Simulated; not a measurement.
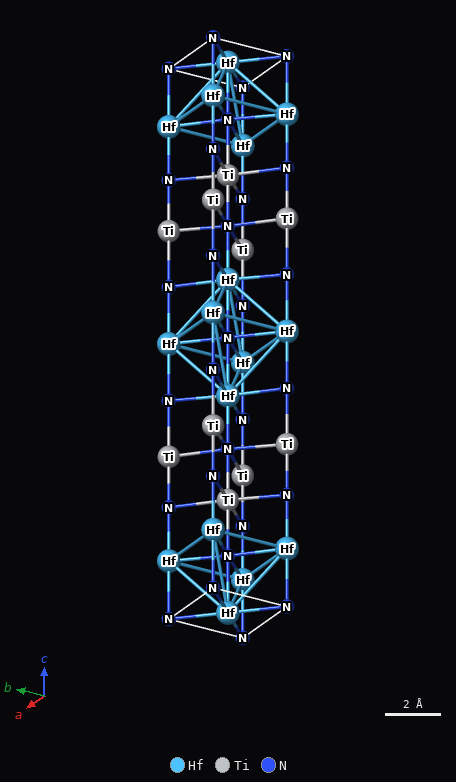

**Figure 1.** The structure (ball-and-stick view of the cell 2 times as large as that of the calculation, set on its symmetry axes, seen at an oblique angle). An atom can appear more than once, as a periodic image.

## Band-structure calculation of Hf₃Ti₂N₅ (part 1 of 2)

The run: band-structure calculation of Hf₃Ti₂N₅ (I4/mmm, 10 atoms in the cell). Method and program: DFT PBE, scalar-relativistic, plane waves, PAW, no spin polarisation.

The structure was made by a generator, so it may or may not be a known phase.

### The input
```yaml
crystal:
  lattice:
    - [-1.5745902, 1.5745902, 11.1120247]
    - [1.5745902, -1.5745902, 11.1120247]
    - [1.5745902, 1.5745902, -11.1120247]
  atoms:
    - { symbol: Hf, position: [0.89458, 0.89458, 0.0] }
    - { symbol: Hf, position: [0.5, 0.5, 0.0] }
    - { symbol: Hf, position: [0.10542, 0.10542, 0.0] }
    - { symbol: Ti, position: [0.705021, 0.705021, 0.0] }
    - { symbol: Ti, position: [0.294979, 0.294979, 0.0] }
    - { symbol: "N", position: [0.79737, 0.79737, 0.0] }
    - { symbol: "N", position: [0.396606, 0.396606, 0.0] }
    - { symbol: "N", position: [0.0, 0.0, 0.0] }
    - { symbol: "N", position: [0.603394, 0.603394, 0.0] }
    - { symbol: "N", position: [0.20263, 0.20263, 0.0] }
basis:
  ecutwfc: 420
kpoints:
  mp_grid: { grid: [16, 16, 16] }
  band_path:
    path:
      - [[0.0, 0.0, 0.0], [0.0, 0.0, 0.5], [0.25, 0.25, 0.25], [0.0, 0.5, 0.0], [0.0, 0.0, 0.0], [0.5, 0.5, -0.5], [0.25501983, 0.74498017, -0.25501983]]
      - [[-0.25501983, 0.25501983, 0.25501983], [0.0, 0.0, 0.0]]
      - [[0.0, 0.0, 0.5], [-0.01003965, 0.01003965, 0.5]]
      - [[0.5, 0.5, -0.01003965], [0.5, 0.5, -0.5]]
    npoints: 14
hamiltonian:
  xc: pbe
scf:
  occupations: { method: gaussian, width: 0.1 }
  n_extra_bands: 25
output:
  forces: true
  stress: true
  eigenvalues: true
  populations: true
  dos: { projected: true, de: 0.02, nscf_kmesh: { grid: [20, 20, 20] } }
  bader: true
  write_density: true
  write_potential: true
  elf: true
  volumetric_format: npy
```

Machine: 4 threads of Arm Neoverse V2, 24 GiB of memory available, shared host.

Launched with:
```bash
dft run input.yaml --threads 4 --pin off --max-ram 8192MiB --backend cpu --events-out ev --progress --plain --runs-dir out
```

### Output
```
basis.fft_grid_basis auto: the FFT boxes are laid along the combinations [[1, -1, 0], [0, 1, 0], [1, 0, 1]] of the cell's own vectors, 4.454, 11.333 and 3.149 Å long. The dense box has 30×80×24 points. Along the cell's own vectors, as sized, it would have 80×80×80, 8.89 times as many. Of the 16 symmetry operations that the crystal satisfies within crystal.symmetry.tolerance (time reversal apart; of a slab, those that keep its plane) the dense box along the cell's own vectors carries 16, and the one as laid loses 14 of those. basis.fft_grid_basis: typed keeps the cell's own vectors: state it where this run's energies or levels are differenced outside the engine with another run's, or held beside a run that keeps those vectors. Those combinations have planes normal to reciprocal vector 3, as the cell's own vectors have. Each planar average written beside output.write_density, output.write_potential has a row for each plane of the box: 24. The volumetric files lie along those combinations, not along the cell's own vectors: a cube or XSF file states them, and fields.json those of NumPy files.
scf.n_extra_bands = 25 over 64 filled bands (N_el = 127.0): the run solves 89 bands
Engine: dft, aarch64-unknown-linux-gnu
Pseudopotentials: kind: paw
Pseudopotential: Hf, paw, valence charge 26, recommended cutoff 420 eV (normal), Hf.paw
Pseudopotential: Ti, paw, valence charge 12, recommended cutoff 420 eV (normal), Ti.paw
Pseudopotential: N, paw, valence charge 5, recommended cutoff 420 eV (normal), N.paw
Functional definition: PBE
  parameter kappa = 0.804
  parameter beta = 0.06672455060314922
  exchange = pbe_x(kappa = kappa, mu = beta*pi^2/3)
  correlation = pbe_c(beta = beta)
Crystal: 10 atoms, lattice volume = 110.202 Å³
Basis set: ecut = 420 eV, 2177 PW (Γ), FFT grids on a1−a2, a2, a1+a3, exchange–correlation on 60×160×48 points (8 copies of the dense FFT grid, shifted against one another)
Bands: 89, of which v1, the nominal top of the filled ones, is band 64 counted from 1 (63 counted from 0)
Symmetry: 16 space group operations
Space group: I4/mmm (ITA 139), of the structure as read, at distance tolerance 4.8e-5 Å
k-points: 349 of 4096
Non-local potential: Hf, projectors of the file, l = 0: 3, l = 1: 2, l = 2: 2, l = 3: 3
Non-local potential: Ti, projectors of the file, l = 0: 3, l = 1: 2, l = 2: 3, l = 3: 1
Non-local potential: N, projectors of the file, l = 0: 2, l = 1: 2, l = 2: 1
PAW form: soft (Blöchl's): semilocal exchange-correlation on the pseudo side does not see the compensation charge
PAW one-centre angular grid: Hf, 590 points (default); XC on 64 Gauss nodes
PAW one-centre angular grid: Ti, 590 points (default); XC on 64 Gauss nodes
PAW one-centre angular grid: N, 110 points (default); XC on 64 Gauss nodes
Initial density: superposition of atomic densities (neutral atoms: chi_scale 0, normalization atom), corrected by the library's trained network
Initial wavefunctions: pseudopotential atomic-orbital guess
Functional: x = pbe(κ = 0.804, μ = 0.2195149727645171), c = pbe(β = 0.06672455060314922)
SCF iter   1: F=—  HF=-54100.044190 eV  |F-HF|=—  |Δ(HF+E_count)|=         —  Δρ=4.38e-3  dr2=5.26e-2  ethr=1.77e-3  ⟨swp⟩=4.9  Hψ=96057  notcnv=0  defer=1145
preconditioner: auto → Kerker (q_TF=auto, 2.794 Å⁻¹)  [metal: Δε(μ)=0.002 eV  Ē_g=19.565 eV  σ=0.100 eV  W_gap=0.01  n_scr=32 (ndim 8)  ℏωp=38.3 eV  f_vac=0.000  D(μ)=3.67/eV (n_scr^D=32)]
SCF iter   2: F=—  HF=-54100.040501 eV  |F-HF|=—  |Δ(HF+E_count)|=   3.69e-3  Δρ=2.35e-3  dr2=2.09e-2  ethr=4.14e-5  ⟨swp⟩=1.3  Hψ=36279  notcnv=0  defer=1741
SCF iter   3: F=—  HF=-54100.038525 eV  |F-HF|=—  |Δ(HF+E_count)|=   1.98e-3  Δρ=4.49e-4  dr2=1.29e-3  ethr=1.64e-5  ⟨swp⟩=2.0  Hψ=30266  notcnv=0  defer=1741
SCF iter   4: F=—  HF=-54100.038509 eV  |F-HF|=—  |Δ(HF+E_count)|=   1.59e-5  Δρ=2.89e-4  dr2=3.92e-4  ethr=1.02e-6  ⟨swp⟩=2.0  Hψ=42740  notcnv=0  defer=1741
SCF iter   5: F=—  HF=-54100.038345 eV  |F-HF|=—  |Δ(HF+E_count)|=   1.64e-4  Δρ=1.52e-4  dr2=4.87e-5  ethr=3.09e-7  ⟨swp⟩=2.0  Hψ=45601  notcnv=0  defer=1741
SCF iter   6: F=—  HF=-54100.038285 eV  |F-HF|=—  |Δ(HF+E_count)|=   5.93e-5  Δρ=4.43e-5  dr2=6.08e-6  ethr=3.84e-8  ⟨swp⟩=2.0  Hψ=40761  notcnv=0  defer=1741
SCF iter   7: F=—  HF=-54100.038283 eV  |F-HF|=—  |Δ(HF+E_count)|=   2.29e-6  Δρ=2.20e-5  dr2=1.50e-6  ethr=4.79e-9  ⟨swp⟩=2.0  Hψ=46482  notcnv=0  defer=1741
SCF iter   8: F=—  HF=-54100.038282 eV  |F-HF|=—  |Δ(HF+E_count)|=   5.33e-7  Δρ=9.82e-6  dr2=1.87e-7  ethr=1.18e-9  ⟨swp⟩=2.1  Hψ=45880  notcnv=0  defer=1742
SCF iter   9: F=-54100.038282 eV  HF=-54100.038282 eV  |F-HF|=4.95e-9  |Δ(HF+E_count)|=   3.29e-8  Δρ=2.78e-6  dr2=1.03e-8  ethr=7.87e-11  ⟨swp⟩=14.2  Hψ=229964  notcnv=0
SCF 1 converged in 9 iterations: F = -54100.038282 eV  dr2 = 1.03e-8
  greatest PAW one-centre occupation: 0.999 electrons in one spin orbital (limit 2), on the Ti atom at site 4 (counted from 0), in its partial waves of l = 0
```

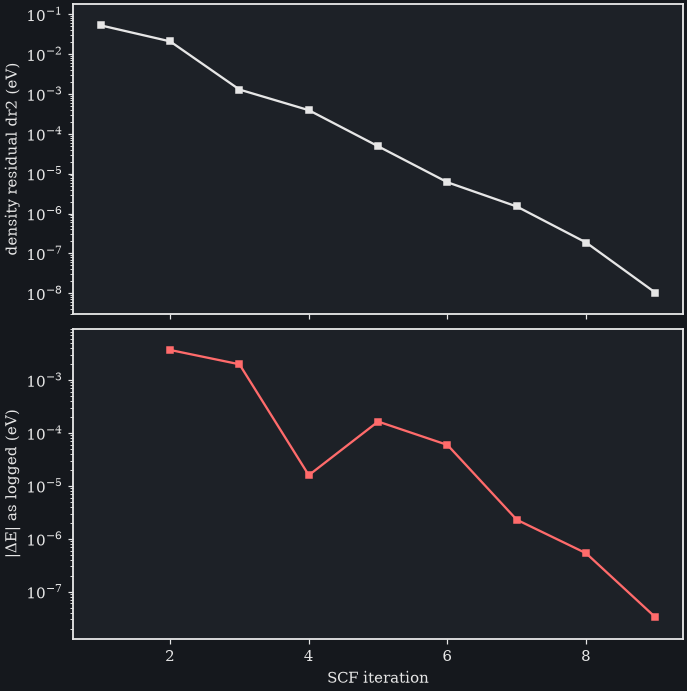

**Figure 2.** Convergence of the self-consistent field: density residual dr2 and size of the energy change against the SCF iteration. The residual falls at every step.

```
NSCF: frozen V_eff on 130 k-points
NSCF: frozen V_eff on 641 k-points
SCF converged after 9 iterations
Free energy (F): -54100.038282 eV
Harris-Foulkes:  -54100.038282 eV  (|F-HF|=4.95e-9)
Internal energy: -54100.020047 eV  (E = F + TS)
E sigma→0 (E₀):  -54100.029165 eV
Entropy (-TS):   -0.018235 eV (-1.824 meV/atom)
Fermi energy:    20.853158 eV
--- Per-component energies (eV) ---
  E_band       = 217.181367
  E_kinetic    = 2479.032119
  E_local      = -19367.863031  (includes V_loc(G=0)·N_el)
  E_nonlocal   = -3490.425054
  E_hartree    = 9099.386639
  E_xc         = -1403.413946
  E_vxc        = -1435.783189  (∫ρ·V_xc dr)
  E_paw        = -23513.426829  (= ΣΔE_a)
  E_vpaw       = 3833.440147  (= ΣTr[D̂ρ^β])
  E_aug_tail   = 0.000750  (compensation charges beyond the density's cutoff)
  E_ewald      = -17903.310695
  E_smearing   = -0.018235  (= −TS)
  E_closure    = 0.000000  (closes the sum)
  Σ components = -54100.038282   (vs F -54100.038282, Δ=0.00e0)
--- Forces (eV/Å), atoms counted from 1 ---
  atom   1  Hf    -0.00000000     0.00000000     0.00028158
  atom   2  Hf    -0.00000000    -0.00000000     0.00000000
  atom   3  Hf     0.00000000     0.00000000    -0.00028158
  atom   4  Ti    -0.00000000     0.00000000    -0.00136271
  atom   5  Ti     0.00000000     0.00000000     0.00136271
  atom   6  N      0.00000000     0.00000000     0.00112421
  atom   7  N     -0.00000000    -0.00000000    -0.00192215
  atom   8  N      0.00000000    -0.00000000     0.00000000
  atom   9  N      0.00000000    -0.00000000     0.00192215
  atom  10  N      0.00000000     0.00000000    -0.00112421
  max |Σ_I F_I| component: 2.17e-19 eV/Å
--- Stress (GPa, compression-positive) ---
       -0.010608       0.000000       0.000000
        0.000000      -0.010608       0.000000
        0.000000       0.000000      -0.019011
  P = ⅓ Tr σ = -0.0134 GPa (-0.134 kbar)
--- Band table (eV; the first three rows and the last of 349) ---
  k-point 0: bands = ["-41.8384", "-41.7242", "-41.7188", "-37.0126", "-36.9485", "-13.3734", "-13.2572", "-13.2572", "-13.1480", "-13.1392", "-13.1392", "-10.9313", "-10.6144", "-10.4526", "-10.4526", "-10.3787", "-10.2994", "-10.2994", "-10.2443", "-10.2443", "3.5685", "4.3115", "4.4639", "4.8237", "5.3150", "8.2313", "8.2313", "8.2353", "8.2579", "8.2910", "8.2943", "8.2943", "8.3465", "8.3465", "8.3517", "8.3517", "8.3706", "8.3763", "8.3788", "8.3826", "8.4092", "8.4131", "8.4150", "8.4150", "8.4186", "8.4186", "14.6927", "14.8203", "15.0655", "15.1643", "17.3182", "17.3182", "17.3622", "17.3622", "17.4139", "17.4139", "17.4656", "17.4674", "17.4674", "17.8647", "18.2298", "18.2541", "18.2541", "19.1373", "19.1977", "20.3732", "20.3732", "20.4604", "21.3096", "21.6892", "22.0134", "22.6454", "22.6454", "22.6997", "22.6997", "23.4707", "23.4843", "23.7991", "24.1607", "24.3198", "24.3382", "24.3382", "24.7215", "24.9922", "25.9294", "25.9294", "25.9558", "27.7673", "28.1014"]
```

Cost: the PBE single point behind this (10 atoms in its input) took 3.4 min on 4 threads of Arm Neoverse V2. The machine was shared, so the time is rough. The program was a development build.
